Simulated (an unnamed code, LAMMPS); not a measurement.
# A frame of amorphous polyethylene with carbon dioxide (capped chains of 6 units) from 360 K (106 atoms): where an added charge goes, part 3 of 4

Does an extra electron or hole in a frame of amorphous polyethylene with carbon dioxide (capped chains of 6 units) from 360 K (106 atoms) stay spread out, or do the atoms trap it?

unnamed code; Kohn-Sham DFT, r2SCAN+D3(BJ), PAW (set soft_2), plane waves.

The cell: 34 C, 60 H and 12 O. The network of contacts between molecules at the start is that of the classical potential that made the cell. Only the Γ point is sampled, in a cell whose shortest periodic width is 11 Å.

So far. Step 3 (Relaxation): The relaxation was stopped at its limit after 55 steps, 27.0 eV below its start, with a largest force component of 0.27 eV/Å. Step 5 (An extra electron, atoms held): An extra electron, atoms held: the energy stands 3.19 eV above that of the reference, with a moment of 1.00 μB.

## Step 6: An extra electron, atoms relaxed

The atoms now respond to the charge; the energy gained comes from screening by the atoms, from trapping if the charge localises, and from any strain left in the reference.

input.yaml reads:

```yaml
crystal:
  lattice:
    - [10.67136, 0.0, 0.0]
    - [0.0, 10.67136, 0.0]
    - [0.0, 0.0, 10.67136]
  atoms:
    [... the 106 atom lines of step 4 ...]
total_charge: -1
kpoints:
  mp_grid: { grid: [1, 1, 1] }
hamiltonian:
  xc: r2scan
  dispersion: d3bj
scf:
  occupations: { method: fermi_dirac, width: 0.01 }
  lower_state_search: "off"
output:
  forces: true
magnetization:
  spin_polarized: true
  initial_magnetization: 1
relax:
  f_tol: 0.05
  max_steps: 90
```

Started as:

```console
$ dft run input.yaml --threads 4 --pin off --max-ram 8192MiB --backend cpu --events-out ev --progress --plain --runs-dir out
```

Numbers of over 12 decimals in the logs are rounded to 6 here.

The log of the run:

```text
Warning: the engine holds no damping parameters fitted to this dispersion correction and functional, so the run takes those fitted to r2scan beside the three-body term, which d3bj leaves out (hamiltonian.dispersion, under Limitations)
[...]
Pseudopotentials: kind: paw
Pseudopotential: C, paw, valence charge 4, recommended cutoff 500 eV (meta_gga), C.paw
Pseudopotential: H, paw, valence charge 1, recommended cutoff 500 eV (meta_gga), H.paw
Pseudopotential: O, paw, valence charge 6, recommended cutoff 500 eV (meta_gga), O.paw
[...]
Crystal: 106 atoms, lattice volume = 1215.232 Å³
Basis set: ecut = 500 eV, 31031 PW (Γ), exchange–correlation on 320×320×320 points (64 copies of the dense FFT grid, shifted against one another)
Bands: 241, of which v1, the nominal top of the filled ones, is band 135 counted from 1 (134 counted from 0)
Symmetry: 1 space group operations
Space group: P1 (ITA 1), of the structure as read, at distance tolerance 1.1e-4 Å
Magnetic group: BNS 1.1 (UNI 1), of the structure as read, at distance tolerance 1.1e-4 Å
k-points: 1
[...]
Starting moments: Σ|m| = 1 μB on 106 of 106 sites
Initial wavefunctions: pseudopotential atomic-orbital guess
[...]
SCF iter   1: F=-16285.324910 eV  HF=-16402.939696 eV  |F-HF|=1.18e2  |Δ(HF+E_count)|=         —  Δρ=5.20e-2 (↑5.14e-2 ↓5.20e-2)  dr2=1.74e2  dr2_τ=4.67e0  dr2_m=5.07e-3  M=0.518 μB ∫|m|=0.537 μB  β_m=0.30  ethr=3.10e-3  ⟨swp⟩=5.0  Hψ=2049  notcnv=0  defer=156
preconditioner: auto → Resta (q_TF=auto, 2.122 Å⁻¹)  ε∞=2.1  [insulator: Δε(μ)=0.023 eV  Ē_g=14.268 eV  σ=0.010 eV  W_gap=0.52  n_scr=178 (ndim 8)  ℏωp=14.6 eV  f_vac=0.135  D(μ)=36.58/eV (n_scr^D=250)  ε∞_Penn≈2.1]
spin=Collinear: Resta preconditioning applied to the charge; magnetization (m = ρ↑ − ρ↓) channel mixes plain (no charge-response kernel on spin).
SCF iter   2: F=-16324.889869 eV  HF=-16363.385315 eV  |F-HF|=3.85e1  |Δ(HF+E_count)|=    3.96e1  Δρ=3.32e-2 (↑3.28e-2 ↓3.32e-2)  dr2=6.46e1  dr2_τ=4.25e-1  dr2_m=3.07e-3  M=0.853 μB ∫|m|=0.874 μB  β_m=0.30  ethr=3.10e-3  ⟨swp⟩=3.0  Hψ=830  notcnv=0  defer=202  κ⁻¹=1.0e0(r=1)
SCF iter   3: F=-16343.432724 eV  HF=-16345.013497 eV  |F-HF|=1.58e0  |Δ(HF+E_count)|=    1.84e1  Δρ=1.32e-2 (↑1.31e-2 ↓1.32e-2)  dr2=5.73e0  dr2_τ=1.94e-1  dr2_m=3.24e-3  M=0.968 μB ∫|m|=1.083 μB  β_m=0.30  ethr=3.10e-3  ⟨swp⟩=3.0  Hψ=834  notcnv=0  defer=200  κ⁻¹=1.1e-2(r=2)
[...]
SCF iter   7: F=-16343.947982 eV  HF=-16343.941704 eV  |F-HF|=6.28e-3  |Δ(HF+E_count)|=   1.85e-2  Δρ=3.58e-4 (↑3.58e-4 ↓3.11e-4)  dr2=2.12e-3  dr2_τ=5.88e-5  dr2_m=5.54e-4  M=0.999 μB ∫|m|=1.046 μB  β_m=1.20  ethr=1.02e-5  ⟨swp⟩=5.5  Hψ=769  notcnv=0  defer=201
Mixer restart at iter 7: flushing history
[...]
[... from here on, the SCF cycles and remarks between the steps are left out, and one step in 5 is shown ...]
relax step   2: F+E_penalty+E_count = -16343.97194288 eV  Δ(F+E_penalty+E_count) = -2.273e-2 eV  max|allowed force component| = 1.419e-1 eV/Å  Δτ_max = 0.1413 Å  (11 SCF iters, dr2 threshold 5.07e-6 eV, accepted)
relax step   5: F+E_penalty+E_count = -16344.01977619 eV  Δ(F+E_penalty+E_count) = -2.300e-2 eV  max|allowed force component| = 5.560e-1 eV/Å  Δτ_max = 0.1956 Å  (9 SCF iters, dr2 threshold 9.32e-5 eV, accepted)
relax step  10: F+E_penalty+E_count = -16344.28177065 eV  Δ(F+E_penalty+E_count) = -1.310e-1 eV  max|allowed force component| = 1.332e0 eV/Å  Δτ_max = 0.1927 Å  (10 SCF iters, dr2 threshold 1.00e-4 eV, accepted)
relax step  15: F+E_penalty+E_count = -16344.68640801 eV  Δ(F+E_penalty+E_count) = -2.049e-2 eV  max|allowed force component| = 1.550e-1 eV/Å  Δτ_max = 0.0475 Å  (12 SCF iters, accepted)
relax step  20: F+E_penalty+E_count = -16344.73229026 eV  Δ(F+E_penalty+E_count) = -7.364e-3 eV  max|allowed force component| = 1.746e-1 eV/Å  Δτ_max = 0.1943 Å  (8 SCF iters, dr2 threshold 1.36e-5 eV, accepted)
relax step  25: F+E_penalty+E_count = -16344.76684914 eV  Δ(F+E_penalty+E_count) = -7.193e-3 eV  max|allowed force component| = 4.428e-1 eV/Å  Δτ_max = 0.1380 Å  (8 SCF iters, dr2 threshold 1.00e-4 eV, accepted)
relax step  30: F+E_penalty+E_count = -16344.80151392 eV  Δ(F+E_penalty+E_count) = -1.005e-3 eV  max|allowed force component| = 4.234e-1 eV/Å  Δτ_max = 0.1099 Å  (8 SCF iters, dr2 threshold 1.00e-4 eV, accepted)
relax step  31: F+E_penalty+E_count = -16344.80713660 eV  Δ(F+E_penalty+E_count) = -5.623e-3 eV  max|allowed force component| = 2.939e-1 eV/Å  Δτ_max = 0.0478 Å  (6 SCF iters, dr2 threshold 1.00e-4 eV, accepted)
[...]
spin=Collinear: Resta preconditioning applied to the charge; magnetization (m = ρ↑ − ρ↓) channel mixes plain (no charge-response kernel on spin).
[...]
Step cancelled. What follows is not a result of the run: it is the report of the last solve that finished, which converged after 6 SCF iterations.
Magnetization: 1.0000 μB (135.0000 up, 134.0000 down)
Absolute magnetization: 1.0755 μB (∫|ρ↑−ρ↓|, with the PAW one-centre terms)
Spin contamination: 0.0047 ħ² per cell (⟨S²⟩ above its minimum at these occupations)
Per-site moments (μB) at R_I (Å): [(4.018845014873865e-5, 0.449861), (1.8333835847605785e-5, 0.450894), (6.43424080716984e-5, 0.451790), (0.000274471, 0.451739), (0.000301815, 0.451986), [...]
Free energy (F): -16344.807137 eV
Harris-Foulkes:  -16344.807123 eV  (|F-HF|=1.37e-5)
Internal energy: -16344.807137 eV  (E = F + TS)
E sigma→0 (E₀):  -16344.807137 eV
Fermi energy:    2.396575 eV
--- Per-component energies (eV) ---
[...]
Σ components = -16344.807137   (vs F -16344.807137, Δ=0.00e0)
--- Forces (eV/Å), atoms counted from 1 ---
  atom   1  C     -0.00061078     0.00100234     0.00352182
  atom   2  C     -0.00147766    -0.00162963    -0.00150014
  atom   3  C      0.00150344     0.00177432    -0.00111594
  atom   4  C     -0.00269579    -0.00051406    -0.00250431
[...]
atom 106  O     -0.17872343     0.29391794    -0.13279885
  max |Σ_I F_I| component: 3.08e-3 eV/Å
End of that report.
Error: SIGTERM received: cancelled by the caller after 2 completed SCF iterations
```

Elapsed: 22 min, on 4 threads of AMD EPYC 7R13 (Zen 3), shared host; peak memory 3.9 GiB.

The relaxation was stopped at its limit after 31 steps, 0.858 eV below its start, with a largest force component of 0.29 eV/Å.

An extra electron, atoms relaxed: the energy stands 2.33 eV above that of the reference.

## Step 7: An extra electron, levels at the relaxed geometry

A single point at the new geometry gives levels and spin density.

input.yaml reads:

```yaml
crystal:
  lattice:
    - [10.67136, 0.0, 0.0]
    - [0.0, 10.67136, 0.0]
    - [0.0, 0.0, 10.67136]
  atoms:
    - { symbol: C, position: [0.865, 0.12828, 0.45184] }
    - { symbol: C, position: [0.79467, 0.17581, 0.33709] }
    - { symbol: C, position: [0.72203, 0.29596, 0.36317] }
    - { symbol: C, position: [0.66059, 0.35326, 0.24774] }
    - { symbol: C, position: [0.60085, 0.48024, 0.27473] }
    - { symbol: C, position: [0.53709, 0.53867, 0.16116] }
    [... 94 atom lines left out ...]
    - { symbol: O, position: [0.69876, 0.29365, 0.69991] }
    - { symbol: C, position: [0.75487, 0.38226, 0.67009] }
    - { symbol: O, position: [0.81037, 0.47057, 0.63998] }
    - { symbol: O, position: [0.81906, 0.70081, 0.10359] }
    - { symbol: C, position: [0.8472, 0.60537, 0.04496] }
    - { symbol: O, position: [0.9046, 0.50714, 0.06781] }
total_charge: -1
kpoints:
  mp_grid: { grid: [1, 1, 1] }
hamiltonian:
  xc: r2scan
  dispersion: d3bj
scf:
  occupations: { method: fermi_dirac, width: 0.01 }
  lower_state_search: "off"
output:
  forces: true
  stress: true
  populations: true
  dos:
    method: { smearing: { sigma: 0.1 } }
    de: 0.1
    projected: { site_lists: { C: [C], H: [H], O: [O] } }
  eigenvalues: true
  write_density: true
  write_potential: true
  volumetric_format: npy
magnetization:
  spin_polarized: true
  initial_magnetization: 1
```

The log of the run:

```text
[...]
Crystal: 106 atoms, lattice volume = 1215.232 Å³
Basis set: ecut = 500 eV, 31031 PW (Γ), exchange–correlation on 320×320×320 points (64 copies of the dense FFT grid, shifted against one another)
Bands: 241, of which v1, the nominal top of the filled ones, is band 135 counted from 1 (134 counted from 0)
Symmetry: 1 space group operations
[...]
k-points: 1
[... 9 lines on functional and potentials left out ...]
Starting moments: Σ|m| = 1 μB on 106 of 106 sites
[...]
SCF iter   1: F=-16296.071154 eV  HF=-16392.925839 eV  |F-HF|=9.69e1  |Δ(HF+E_count)|=         —  Δρ=5.11e-2 (↑5.07e-2 ↓5.11e-2)  dr2=1.53e2  dr2_τ=4.56e0  dr2_m=2.83e-1  M=1.000 μB ∫|m|=1.036 μB  β_m=1.00  ethr=3.10e-3  ⟨swp⟩=6.0  Hψ=2290  notcnv=0  defer=22
[...]
SCF iter   2: F=-16329.607645 eV  HF=-16359.628683 eV  |F-HF|=3.00e1  |Δ(HF+E_count)|=         —  Δρ=3.25e-2 (↑3.25e-2 ↓3.25e-2)  dr2=5.66e1  dr2_τ=4.06e-1  dr2_m=2.36e-2  M=1.000 μB ∫|m|=1.065 μB  β_m=0.30  ethr=3.10e-3  ⟨swp⟩=3.0  Hψ=837  notcnv=0  defer=200
[...]
SCF iter   9: F=-16344.806349 eV  HF=-16344.805298 eV  |F-HF|=1.05e-3  |Δ(HF+E_count)|=   2.09e-3  Δρ=2.07e-4 (↑1.99e-4 ↓2.07e-4)  dr2=6.44e-4  dr2_τ=1.39e-5  dr2_m=3.66e-4  M=1.000 μB ∫|m|=1.069 μB  β_m=1.20  ethr=4.41e-7  ⟨swp⟩=5.5  Hψ=731  notcnv=0  defer=198
[...]
SCF iter  11: F=-16344.806990 eV  HF=-16344.806791 eV  |F-HF|=1.99e-4  |Δ(HF+E_count)|=   2.34e-4  Δρ=4.07e-5 (↑4.07e-5 ↓3.48e-5)  dr2=8.52e-5  dr2_τ=9.45e-7  dr2_m=5.99e-7  M=1.000 μB ∫|m|=1.073 μB  β_m=1.20  ethr=1.04e-7  ⟨swp⟩=3.0  Hψ=589  notcnv=0  defer=198  κ⁻¹=1.8e-1(r=2)
[...]
SCF iter  16: F=-16344.807156 eV  HF=-16344.807156 eV  |F-HF|=2.87e-7  |Δ(HF+E_count)|=   7.31e-7  Δρ=1.42e-6 (↑1.28e-6 ↓1.42e-6)  dr2=6.46e-8  dr2_τ=6.72e-10  dr2_m=1.35e-9  M=1.000 μB ∫|m|=1.073 μB  β_m=1.20  ethr=3.72e-11  ⟨swp⟩=21.5  Hψ=4789  notcnv=0  κ⁻¹=3.0e-5(r=7)
SCF iter  17: F=-16344.807156 eV  HF=-16344.807156 eV  |F-HF|=2.76e-8  |Δ(HF+E_count)|=   2.87e-7  Δρ=3.62e-7 (↑3.62e-7 ↓3.61e-7)  dr2=7.67e-9  dr2_τ=7.45e-11  dr2_m=1.70e-10  M=1.000 μB ∫|m|=1.073 μB  ethr=2.40e-11  ⟨swp⟩=7.0  Hψ=2691  notcnv=0
SCF 1 converged in 17 iterations: F = -16344.807156 eV  dr2 = 7.67e-9
[...]
SCF converged after 17 iterations
Magnetization: 1.0000 μB (135.0000 up, 134.0000 down)
Absolute magnetization: 1.0754 μB (∫|ρ↑−ρ↓|, with the PAW one-centre terms)
[...]
Per-site moments (μB) at R_I (Å): [(3.977852301538929e-5, 0.449846), (1.8577052926012753e-5, 0.450901), (6.419473570434306e-5, 0.451766), (0.000274792, 0.451750), (0.000302638, 0.451992), [...]
Free energy (F): -16344.807156 eV
[...]
Internal energy: -16344.807156 eV  (E = F + TS)
E sigma→0 (E₀):  -16344.807156 eV
Fermi energy:    2.396095 eV
[...]
Σ components = -16344.807156   (vs F -16344.807156, Δ=0.00e0)
--- Forces (eV/Å), atoms counted from 1 ---
  atom   1  C     -0.00276452     0.00093718     0.00610828
  atom   2  C     -0.00291569    -0.00021576    -0.00185760
  atom   3  C      0.00041878    -0.00054855    -0.00328751
  atom   4  C     -0.00329825    -0.00282914    -0.00143040
[...]
atom 106  O     -0.17973585     0.29325415    -0.13194145
  max |Σ_I F_I| component: 2.73e-4 eV/Å
--- Stress (GPa, compression-positive) ---
       -0.568832       0.078450      -0.006961
        0.078449      -0.731102       0.042073
       -0.006961       0.042073      -0.601063
  P = ⅓ Tr σ = -0.6337 GPa (-6.337 kbar)
--- Band table (eV) ---
[...]
--- Löwdin populations: 106 sites ---
  site symbol       q [e]    m [muB]
     0      C      4.4534     0.0003
     1      C      4.2516     0.0001
     2      C      4.2618     0.0003
[...]
105      O      6.4969     0.1413
  spilling = 0.013357 (of n_electrons = 269.000000)
```

It took 96 s on 4 threads; peak memory 3.9 GiB; 6.2 min of CPU time.

An extra electron, levels at the relaxed geometry: the energy stands 2.33 eV above that of the reference, with a moment of 1.00 μB.

Local excerpt of 14 atoms (numbers count through the whole input) about C105, which holds the most spin; x, y, z are measured from there.

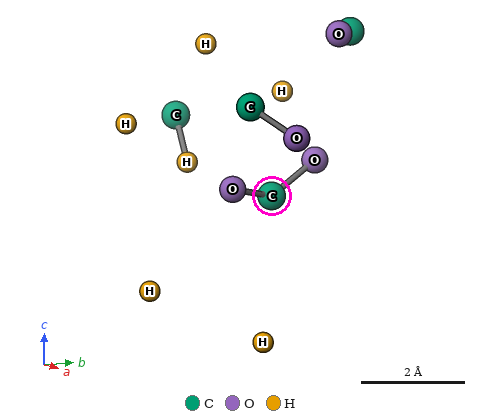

The atoms of the table, within 3.7 Å (arrows a, b, c point along x, y, z); some may hide others; the central atom is ringed.

```csv
atom,x,y,z,distance (Å),Löwdin charge (e),moment (μB),Fx,Fy,Fz (eV/Å)
C105,0.00,0.00,0.00,0.00,0.40,0.13,0.167,-0.147,0.267
O104,-0.30,1.02,0.63,1.23,-0.49,0.09,0.034,-0.147,-0.142
O106,0.61,-1.05,0.24,1.24,-0.50,0.10,-0.180,0.293,-0.132
H27,-2.61,-0.75,0.40,2.74,0.16,0.00,-0.004,0.003,0.004
H23,-1.23,-2.56,1.39,3.16,0.18,0.00,-0.009,-0.001,0.006
H73,0.58,-2.76,-1.68,3.29,0.18,0.00,0.009,-0.009,-0.002
H24,-1.84,-0.65,2.80,3.41,0.17,0.00,-0.001,-0.001,-0.002
H68,2.06,-0.98,-2.59,3.45,0.18,0.00,0.007,-0.009,-0.002
C90,2.47,-1.40,2.08,3.52,0.80,0.00,0.040,-0.024,0.058
H28,-2.82,1.32,1.67,3.53,0.18,0.00,-0.008,-0.007,-0.005
C93,0.15,1.58,3.17,3.55,0.80,0.00,-0.053,0.001,-0.046
O92,1.14,0.97,3.26,3.59,-0.30,0.01,-0.029,0.030,0.007
C6,-3.31,-0.71,1.24,3.60,-0.26,0.00,-0.004,0.006,0.002
O89,3.25,-0.74,1.53,3.67,-0.30,0.00,-0.089,-0.052,0.013
```

The distance from C105 to O106 changes most, from 1.16 Å in the neutral cell to 1.24 Å.

The levels nearest the highest filled one (over half full), pooled over k-points and spins:

```csv
level less the highest filled one (eV),occupation
-3.38,1
-3.25,1
-2.86,1
0,1
1.49,0
1.75,0
2.08,0
2.08,0
```

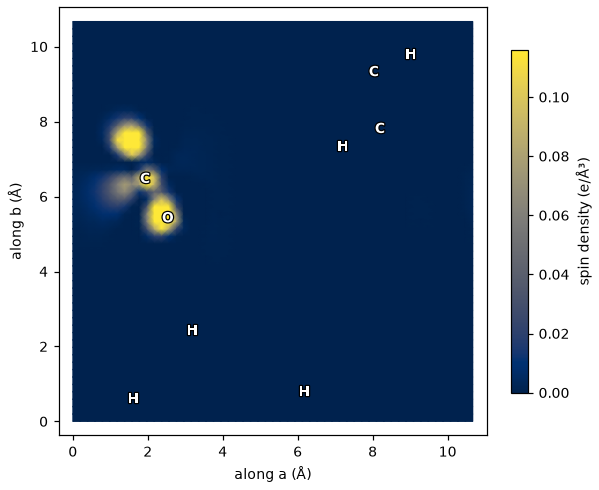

Spin density in the ab plane at fractional z = 0.061, with atoms of C and H and O within 0.2 Å of it. The map starts off the cell's origin, so that atoms lie inside it.

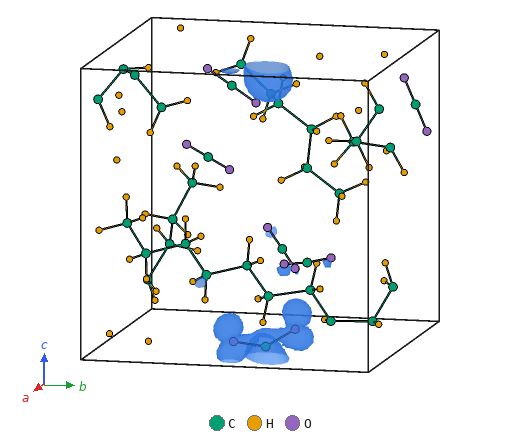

Surface of spin density = 0.021 e/Å³, which holds about 70 % of the integral of its size. Bonds to atoms that aren't drawn are left out.

## Step 8: Neutral at the geometry of the electron

The neutral cell at the new geometry gives the energy of that geometry without the charge.

input.yaml reads:

```yaml
crystal:
  lattice:
    - [10.67136, 0.0, 0.0]
    - [0.0, 10.67136, 0.0]
    - [0.0, 0.0, 10.67136]
  atoms:
    [... the 106 atom lines of step 7 ...]
kpoints:
  mp_grid: { grid: [1, 1, 1] }
hamiltonian:
  xc: r2scan
  dispersion: d3bj
scf:
  occupations: { method: gaussian, width: 0.05 }
output:
  forces: true
  stress: true
  populations: true
  dos:
    method: { smearing: { sigma: 0.1 } }
    de: 0.1
    projected: { site_lists: { C: [C], H: [H], O: [O] } }
  eigenvalues: true
```

The log of the run:

```text
[...]
Crystal: 106 atoms, lattice volume = 1215.232 Å³
Basis set: ecut = 500 eV, 31031 PW (Γ), exchange–correlation on 320×320×320 points (64 copies of the dense FFT grid, shifted against one another)
Bands: 240, of which v1, the nominal top of the filled ones, is band 134 counted from 1 (133 counted from 0)
Symmetry: 1 space group operations
[...]
k-points: 1
[...]
SCF iter   1: F=—  HF=-16347.320842 eV  |F-HF|=—  |Δ(HF+E_count)|=         —  Δρ=9.79e-3  dr2=2.09e0  dr2_τ=9.03e0  ethr=1.77e-3  ⟨swp⟩=5.0  Hψ=1099  notcnv=0  defer=70
[...]
SCF iter  12: F=-16345.199552 eV  HF=-16345.199552 eV  |F-HF|=3.06e-8  |Δ(HF+E_count)|=   3.53e-7  Δρ=7.73e-7  dr2=9.17e-9  dr2_τ=9.60e-10  ethr=3.73e-11  ⟨swp⟩=5.0  Hψ=855  notcnv=0
SCF 1 converged in 12 iterations: F = -16345.199552 eV  dr2 = 9.17e-9
[...]
SCF converged after 12 iterations
Free energy (F): -16345.199552 eV
[...]
Internal energy: -16345.199552 eV  (E = F + TS)
E sigma→0 (E₀):  -16345.199552 eV
Fermi energy:    -1.865630 eV
[...]
--- Forces (eV/Å), atoms counted from 1 ---
  atom   1  C     -0.01774107     0.01987123     0.01213359
  atom   2  C     -0.00750826    -0.01173992     0.00977067
  atom   3  C      0.01228223    -0.02723551     0.01016397
  atom   4  C     -0.09011751    -0.01689624     0.09866725
  atom   5  C     -0.03008772    -0.05562662    -0.04515412
  atom   6  C     -0.10300470     0.05091873     0.22470212
  atom   7  C     -0.04318072    -0.03685892    -0.07572989
  atom   8  C      0.01136904     0.05283546     0.02453276
  atom   9  C     -0.03342305     0.01532401    -0.01158489
  atom  10  C      0.03565661     0.00682869     0.01691747
  atom  11  C     -0.00786282     0.01844688    -0.01052580
  atom  12  C      0.03798636    -0.03597323     0.02758454
  atom  13  C     -0.02403546    -0.00598417    -0.00140948
  atom  14  C      0.00072619    -0.02109116     0.00800353
[...]
atom 105  C      2.96091890    -0.40725495     8.08443928
  atom 106  O     -2.79609396     2.92810275    -3.66389271
  max |Σ_I F_I| component: 3.81e-5 eV/Å
--- Stress (GPa, compression-positive) ---
       -0.457814       0.382941      -0.063065
        0.382940      -1.055014      -0.033724
       -0.063065      -0.033724      -0.645822
  P = ⅓ Tr σ = -0.7195 GPa (-7.195 kbar)
--- Band table (eV) ---
[...]
--- Löwdin populations: 106 sites ---
  site symbol       q [e]
     0      C      4.4498
     1      C      4.2486
     2      C      4.2590
[...]
105      O      6.2574
  spilling = 0.013075 (of n_electrons = 268.000000)
```

Wall time 32 s (4 threads); peak memory 2.9 GiB.

Neutral at the geometry of the electron: the energy stands 1.94 eV above that of the reference.

[end of part 3 of 4]

[Logs are printed without paths, hosts, clocks, repeated set-up lines and the standing remarks that a program may print on its own settings, such as how far it seeks lower states.]

[Hosts, paths, dates, database ids (printed as entryN), source tags and the programs' standing remarks are cut or masked in the printed files.]
